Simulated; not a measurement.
# Run report: AgI, single-point calculation (part 1 of 2)

- system: AgI (F-43m, 2 atoms in the cell)
- method: DFT, HSE06, plane waves, PAW, no spin polarisation (unnamed code)

The structure was built on a prototype by a generator. The geometry comes from this level: r2SCAN. Figures and captions count atoms from 1; the log counts them from 0 in places.

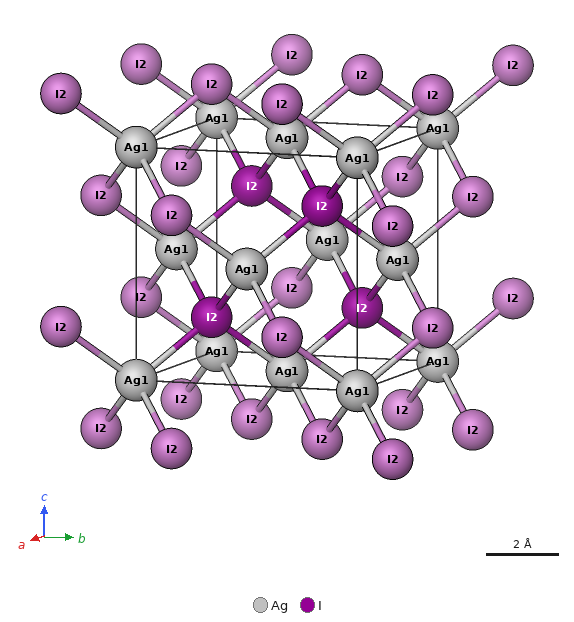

*The structure (ball-and-stick view of the cell 4 times as large as that of the calculation, set on its symmetry axes, seen slightly off an axis; neighbours outside the cell are drawn fainter; atoms are numbered from 1 in the order of the input).*

Near neighbours in the crystal (not all of them lie inside the picture): Ag has 4 I at 2.85 Å; I has 4 Ag at 2.85 Å.

### The input
```yaml
crystal:
  lattice:
    - [0.0, 3.2885749494, 3.2885749494]
    - [3.2885749494, 0.0, 3.2885749494]
    - [3.2885749494, 3.2885749494, 0.0]
  atoms:
    - { symbol: Ag, position: [0.0, 0.0, 0.0] }
    - { symbol: I, position: [0.25, 0.25, 0.25] }
kpoints:
  mp_grid: { grid: [4, 4, 4] }
  band_path:
    path:
      - [0.0, 0.0, 0.0]
      - [-0.5, -0.5, 0.0]
      - [-0.375, -0.375, 0.25]
      - [-0.375, 0.0, 0.375]
      - [0.0, 0.0, 0.5]
      - [-0.5, -0.25, 0.25]
    npoints: 1
hamiltonian:
  xc: hse06
scf:
  occupations: { method: fixed }
  n_extra_bands: 4
output:
  forces: true
  stress: true
  eigenvalues: true
  write_density: true
  write_potential: true
  elf: true
  volumetric_format: npy
```

Hardware: 4 threads of Arm Neoverse V2, 24 GiB of memory available, shared host.

Command:
```bash
dft run input.yaml --threads 4 --pin off --max-ram 5529MiB --backend cpu --events-out ev --progress --plain --runs-dir out
```

### Log
```
Warning: output.stress: scf.convergence.dr2_threshold = 1e-7 eV (the SCF's general default) is looser than the 2e-10 eV advised for a printed stress (1e-10 eV for each atom of the cell: 2). What an SCF threshold leaves in a stress goes as its square root, and in the free energy as the threshold itself, and one threshold admits the most on a small cell: of the crystals measured, under no hybrid functional and no lock of the moments, on runs that ended without the residual-converged pass, on stresses that held no estimate of that error, the worst erred by over 100 MPa in a component at 1e-7 eV an atom and by under 5 at 1e-10. Set scf.convergence.dr2_threshold to 2e-10 eV or tighter. The threshold is an SCF's pass mark: one that does not reach it within its budget of iterations ends unconverged, or closes short of it on a stop that the run arms, and scf.convergence.dr2_threshold's page says what that costs each kind of run
Warning: output.stress: scf.exx.energy_threshold = 1e-6 eV is looser than the 2e-8 eV advised for a stress under a hybrid functional (1e-8 eV for each atom of the cell: 2). Every SCF of the exchange loop can meet its threshold on dr2 while the loop round them stops early: no threshold on dr2 bounds what that leaves in the stress. Set scf.exx.energy_threshold to 2e-8 eV or tighter. The threshold is the loop's pass mark: a loop that does not reach it within its budget of cycles ends unconverged, and scf.exx.energy_threshold's page has the law
scf.n_extra_bands = 4 over 18 filled bands (N_el = 36.0): the run solves 22 bands
Engine: dft, aarch64-unknown-linux-gnu
Pseudopotentials: kind: paw
Pseudopotential: Ag, paw, valence charge 19, recommended cutoff 420 eV (normal), Ag.paw
Pseudopotential: I, paw, valence charge 17, recommended cutoff 420 eV (normal), I.paw
Functional definition: HSE06
  parameter a = 0.25
  parameter omega = 0.11/bohr
  exchange = pbe_x - a*pbe_x_sr(omega) + a*exact_x_sr(omega)
  correlation = pbe_c
davidson cushion auto → on  (no smearing: the cushion is to keep the highest requested band from converging to the state above it; pin scf.eigensolver.cushion to override)
Crystal: 2 atoms, lattice volume = 71.130 Å³
Basis set: ecut = 420 eV, 1411 PW (Γ), exchange–correlation on 64×64×64 points (8 copies of the dense FFT grid, shifted against one another)
Bands: 22, of which v1, the nominal top of the filled ones, is band 18 counted from 1 (17 counted from 0)
Symmetry: 24 space group operations
Space group: F-43m (ITA 216), of the structure as read, at distance tolerance 4.1e-5 Å
k-points: 8 of 64 (time reversal used)
Non-local potential: Ag, projectors of the file, l = 0: 3, l = 1: 2, l = 2: 2, l = 3: 1
Non-local potential: I, projectors of the file, l = 0: 2, l = 1: 2, l = 2: 2, l = 3: 2
PAW form: soft (Blöchl's): semilocal exchange-correlation on the pseudo side does not see the compensation charge
PAW frozen core: Ag, regenerated for the run's functional, and the local potential with it (the file was generated under x = pbe(κ = 0.804, μ = 0.2195149727645171), c = pbe(β = 0.06672455060314922))
PAW frozen core: I, regenerated for the run's functional, and the local potential with it (the file was generated under x = pbe(κ = 0.804, μ = 0.2195149727645171), c = pbe(β = 0.06672455060314922))
PAW one-centre angular grid: Ag, 590 points (default); XC on 96 Gauss nodes
PAW one-centre angular grid: I, 590 points (default); XC on 96 Gauss nodes
Initial density: superposition of atomic densities (neutral atoms: chi_scale 0, normalization atom), corrected by the library's trained network
Initial wavefunctions: pseudopotential atomic-orbital guess
Functional: x = pbe(κ = 0.804, μ = 0.2195149727645171), c = pbe(β = 0.06672455060314922), warm-up for x = pbe(κ = 0.804, μ = 0.2195149727645171) + 0.25 (exact − pbe) at short range (hse, ω = 0.20786987370883472 Å⁻¹), c = pbe(β = 0.06672455060314922); HSE06 as pw.x's `hse` composes it (authors' and Libxc's form: `xc: wpbeh`)
SCF iter   1: F=—  HF=-15103.986742 eV  |F-HF|=—  |Δ(HF+E_count)|=         —  Δρ=1.20e-3  dr2=1.00e-3  ethr=1.77e-3  ⟨swp⟩=7.8  Hψ=783  notcnv=0
preconditioner: auto → none  [insulator: Δε(μ)=1.327 eV  Ē_g=9.458 eV  n_scr=14 (ndim 8)  ℏωp=18.7 eV  f_vac=0.234]
iter 2 solved again at ethr=2.33e-7 eV; its pass at ethr=2.78e-6 eV (dr2=8.38e-5 eV) is discarded
SCF iter   2: F=-15103.987052 eV  HF=-15103.987006 eV  |F-HF|=4.59e-5  |Δ(HF+E_count)|=   2.64e-4  Δρ=3.54e-4  dr2=8.38e-5  ethr=2.33e-7  ⟨swp⟩=2.4  Hψ=1013  notcnv=0
SCF 1 stopped early in 2 iterations: F = -15103.987052 eV  dr2 = 8.38e-5
  greatest PAW one-centre occupation: 1.000 electrons in one spin orbital (limit 2), on the Ag atom at site 0 (counted from 0), in its partial waves of l = 0
Initial density: handed on by an earlier stage of this run
Initial wavefunctions: those handed on with the density
Functional: x = pbe(κ = 0.804, μ = 0.2195149727645171) + 0.25 (exact − pbe) at short range (hse, ω = 0.20786987370883472 Å⁻¹), c = pbe(β = 0.06672455060314922); HSE06 as pw.x's `hse` composes it (authors' and Libxc's form: `xc: wpbeh`)
Exchange kernel: α = 0.2500, screened, ω = 0.2079 Å⁻¹, Wigner–Seitz truncation, v(0) = 1041.0201 eV·Å³, q-mesh 4×4×4, nearest image of the exchange supercell L = 18.60 Å, pair-density grid 18×18×18, without the augmentation charges, whose exchange is taken in its separable form by FFT convolution over the k-point mesh (sized by the pseudopotential files, 27×27×27 at the most), smooth part of the exact exchange by density-matrix convolution
Frozen-core exchange: fock
SCF iter   1: F=—  HF=-15112.157247 eV  |F-HF|=—  |Δ(HF+E_count)|=         —  Δρ=7.39e-3  dr2=4.47e-2  ethr=2.33e-6  ⟨swp⟩=6.0  Hψ=803  notcnv=0
preconditioner: auto → none  [insulator: Δε(μ)=2.509 eV  Ē_g=11.224 eV  n_scr=14 (ndim 8)  ℏωp=18.7 eV  f_vac=0.233]
SCF iter   2: F=—  HF=-15112.146487 eV  |F-HF|=—  |Δ(HF+E_count)|=   1.08e-2  Δρ=3.31e-3  dr2=6.01e-3  ethr=2.33e-6  ⟨swp⟩=4.0  Hψ=623  notcnv=0
SCF iter   3: F=—  HF=-15112.152630 eV  |F-HF|=—  |Δ(HF+E_count)|=   6.14e-3  Δρ=1.50e-3  dr2=1.30e-3  ethr=2.33e-6  ⟨swp⟩=4.0  Hψ=605  notcnv=0
SCF iter   4: F=—  HF=-15112.152429 eV  |F-HF|=—  |Δ(HF+E_count)|=   2.01e-4  Δρ=6.76e-4  dr2=2.12e-4  ethr=2.33e-6  ⟨swp⟩=2.5  Hψ=396  notcnv=0
SCF iter   5: F=—  HF=-15112.152808 eV  |F-HF|=—  |Δ(HF+E_count)|=   3.79e-4  Δρ=3.76e-4  dr2=8.83e-5  ethr=4.96e-7  ⟨swp⟩=3.0  Hψ=496  notcnv=0
SCF iter   6: F=-15112.152782 eV  HF=-15112.152782 eV  |F-HF|=2.69e-7  |Δ(HF+E_count)|=   2.58e-5  Δρ=3.06e-5  dr2=2.65e-6  ethr=2.39e-7  ⟨swp⟩=3.0  Hψ=458  notcnv=0
SCF 2 stopped early in 6 iterations: F = -15112.152782 eV  dr2 = 2.65e-6
  greatest PAW one-centre occupation: 1.001 electrons in one spin orbital (limit 2), on the Ag atom at site 0 (counted from 0), in its partial waves of l = 0
hybrid outer 1: dexx = +9.013e-3 eV, tail = 2.97e-5 eV
Exchange kernel: α = 0.2500, screened, ω = 0.2079 Å⁻¹, Wigner–Seitz truncation, v(0) = 1041.0201 eV·Å³, q-mesh 4×4×4, nearest image of the exchange supercell L = 18.60 Å, pair-density grid 18×18×18, without the augmentation charges, whose exchange is taken in its separable form by FFT convolution over the k-point mesh (sized by the pseudopotential files, 27×27×27 at the most), smooth part of the exact exchange by density-matrix convolution
Frozen-core exchange: fock
SCF iter   1: F=—  HF=-15112.152818 eV  |F-HF|=—  |Δ(HF+E_count)|=         —  Δρ=4.43e-5  dr2=1.03e-6  ethr=4.12e-7  ⟨swp⟩=3.0  Hψ=449  notcnv=0
preconditioner: auto → none  [insulator: Δε(μ)=2.507 eV  Ē_g=11.110 eV  n_scr=14 (ndim 8)  ℏωp=18.7 eV  f_vac=0.240]
SCF iter   2: F=—  HF=-15112.152818 eV  |F-HF|=—  |Δ(HF+E_count)|=   1.83e-7  Δρ=1.48e-5  dr2=9.86e-8  ethr=2.29e-9  ⟨swp⟩=3.6  Hψ=527  notcnv=0
SCF iter   3: F=-15112.152818 eV  HF=-15112.152818 eV  |F-HF|=3.45e-9  |Δ(HF+E_count)|=   1.85e-7  Δρ=4.06e-6  dr2=7.26e-9  ethr=2.16e-10  ⟨swp⟩=4.0  Hψ=488  notcnv=0
SCF 3 converged in 3 iterations: F = -15112.152818 eV  dr2 = 7.26e-9
  Residual-converged pass: ⟨swp⟩=3.0  Hψ=460  notcnv=0  max |occ|·‖R‖ = 2.4e-6 eV (tolerance 2.4e-6 eV)  dr2=7.36e-9  dr2_onsite=9.33e-10  max |Δocc| = 0.0e0
```

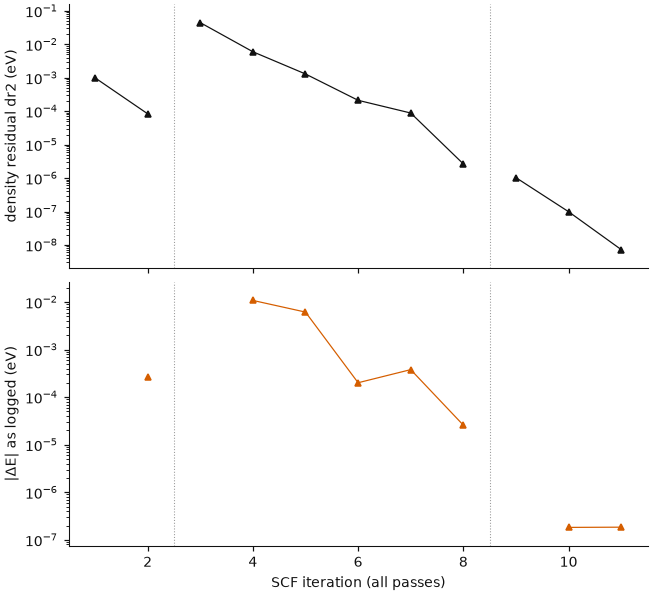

*Convergence of the self-consistent field: density residual dr2 and size of the energy change against the SCF iteration. The run starts with a semilocal functional; after that each stretch between dotted lines is one SCF of the hybrid functional between two exact rebuilds of the exchange operator by the outer loop. Early passes are stopped at a loose threshold.*

The passes take 2, 6 and 3 iterations.

```
hybrid outer 2: dexx = +3.641e-7 eV, tail = 3.42e-8 eV, Δε = 3.16e-3 eV (about 1.28e-4 eV left of the loop's levels)
NSCF: frozen V_eff on 6 k-points
hybrid SCF converged: 2 outer / 9 inner (+2 warm-up), last move |dexx| = 3.64e-7 eV, tail = 3.42e-8 eV
Stability not checked: this state was not tested for a lower state beside it, because the functional holds exact exchange (a hybrid, or Hartree-Fock), whose exchange loop this test does not read (fock_operator; see scf.lower_state_search)
Free energy (F): -15112.152818 eV
Frozen-core exchange: fock
Harris-Foulkes:  -15112.152818 eV  (|F-HF|=3.45e-9)
Internal energy: -15112.152818 eV  (E = F + TS)
E sigma→0 (E₀):  -15112.152818 eV
Fermi energy:    5.515497 eV
--- Per-component energies (eV) ---
  E_band       = -878.989271
  E_kinetic    = 717.810296
  E_local      = -5600.066554  (includes V_loc(G=0)·N_el)
  E_nonlocal   = -6.650288
  E_hartree    = 2648.879190
  E_xc         = -249.446045
  E_vxc        = -287.113712  (∫ρ·V_xc dr)
  E_exx        = -130.443772  (= α·E_x^exact, valence–valence)
  E_paw        = -8661.905465  (= ΣΔE_a)
  E_vpaw       = -739.835016  (= ΣTr[D̂ρ^β])
  E_aug_tail   = 0.000281  (compensation charges beyond the density's cutoff)
  E_ewald      = -3829.394097
  E_core_change = -0.936367  (= ΣΔE_core)
  E_smearing   = -0.000000  (= −TS)
  E_closure    = 0.000002  (closes the sum)
  Σ components = -15112.152818   (vs F -15112.152818, Δ=0.00e0)
--- Forces (eV/Å), atoms counted from 1 ---
  atom   1  Ag     0.00000000     0.00000000    -0.00000000
  atom   2  I     -0.00000000     0.00000000     0.00000000
  max |Σ_I F_I| component: 6.94e-18 eV/Å
--- Stress (GPa, compression-positive) ---
        0.609950      -0.000000       0.000000
       -0.000000       0.609950       0.000000
       -0.000000       0.000000       0.609950
  P = ⅓ Tr σ = 0.6100 GPa (6.100 kbar)
--- Band table (eV; the first three rows and the last of 8) ---
```

Time and hardware: the HSE06 single point behind this (2 atoms in its input) took 16 s (wall time) on 4 threads of Arm Neoverse V2. The machine was shared, so the time is rough. The unnamed code was a development build.
